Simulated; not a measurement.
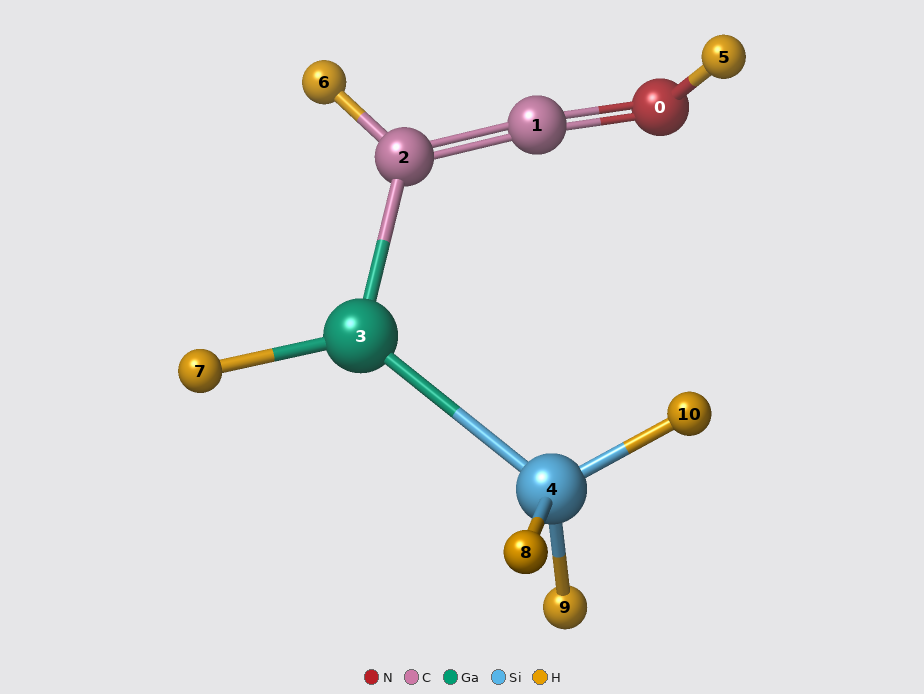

The picture shows the input geometry. Atoms are numbered from 0, in the order of the input.

Input:

```yaml
crystal:
  periodic: [false, false, false]
  atoms:
    - {symbol: N, position_ang: [0.256126, 1.556632, 2.092140]}
    - {symbol: C, position_ang: [0.499215, 0.406990, 1.789274]}
    - {symbol: C, position_ang: [0.615480, -0.849701, 1.439901]}
    - {symbol: Ga, position_ang: [0.070914, -1.365079, -0.345158]}
    - {symbol: Si, position_ang: [-0.756197, 0.329726, -1.842118]}
    - {symbol: H, position_ang: [0.966889, 2.266719, 1.955154]}
    - {symbol: H, position_ang: [1.003687, -1.555376, 2.166031]}
    - {symbol: H, position_ang: [0.198114, -2.887195, -0.708659]}
    - {symbol: H, position_ang: [-0.201608, 0.150180, -3.213279]}
    - {symbol: H, position_ang: [-2.240471, 0.242418, -1.946981]}
    - {symbol: H, position_ang: [-0.412148, 1.704674, -1.386295]}
basis:
  gaussian: {orbitals: def2-SVP}
hamiltonian: {xc: {name: revPBE}, dispersion: d3bjatm}
md: {timestep: 2 fs, n_steps: 30, ensemble: nvt_langevin, temperature: 1000, initial_velocities: maxwell_boltzmann, friction: 0.01, seed: 325}
```

It was started with:

```sh
dft run in.yaml --threads 4 --pin off --events-out ev --progress --plain --max-ram 10444MiB
```

Output (its end):

```
mean field -63897.06654529 eV, -2348.1738845521 hartree, gradient 2.5e-5 eV, S^2 0.000000; 1 other end points of the search recorded, 0 dependent functions left out
the calculation of the forces begins
reference -63897.06660043 eV, -2348.1738865784 hartree; 35, 35 occupied and 87, 87 virtual orbitals, 1387 factors
md step    30: t =    60.00 fs  T =   650.7 K  F+E_penalty+E_count = -63897.60057788 eV  E_kin = 0.925227 eV  (32 SCF iters, 5 dispersion substeps)
Total energy: -63897.60063302 eV, -2348.1935119142 hartree
Atom 0 at     0.355280     1.389413     2.533292 Å, force     1.368467     0.358087    -0.608389 eV/Å
Atom 1 at     0.789832     0.378677     1.925908 Å, force    -0.812615     2.280591     1.323886 eV/Å
Atom 2 at     1.048316    -0.754639     1.342900 Å, force    -1.323001    -0.301178    -2.532940 eV/Å
Atom 3 at     0.064624    -1.303690    -0.389590 Å, force    -0.064360     1.561271     1.782285 eV/Å
Atom 4 at    -1.083298     0.197525    -1.890711 Å, force     0.949680    -0.726923    -1.068056 eV/Å
Atom 5 at     0.956314     2.277115     2.430129 Å, force    -0.935222    -1.252668     0.020387 eV/Å
Atom 6 at     1.761386    -1.418132     1.741345 Å, force     1.177573    -1.293988     0.781121 eV/Å
Atom 7 at     0.156611    -2.783055    -0.626968 Å, force     0.198841    -1.281835    -0.422561 eV/Å
Atom 8 at    -1.426924    -0.860702    -3.054680 Å, force     0.108810     1.141243     0.741462 eV/Å
Atom 9 at    -2.046743     1.368106    -1.826980 Å, force     0.050272    -0.362873     0.219912 eV/Å
Atom 10 at     0.318874     0.817103    -2.238617 Å, force    -0.718444    -0.121726    -0.237107 eV/Å
Dipole moment:     0.189815     0.093125    -0.083317 e Å
```

Self-consistency was reached.

Cost: the run behind this (11 atoms in its input) took 15 s on 4 threads of AMD EPYC 9R45. The host was shared, and the program was a development build.
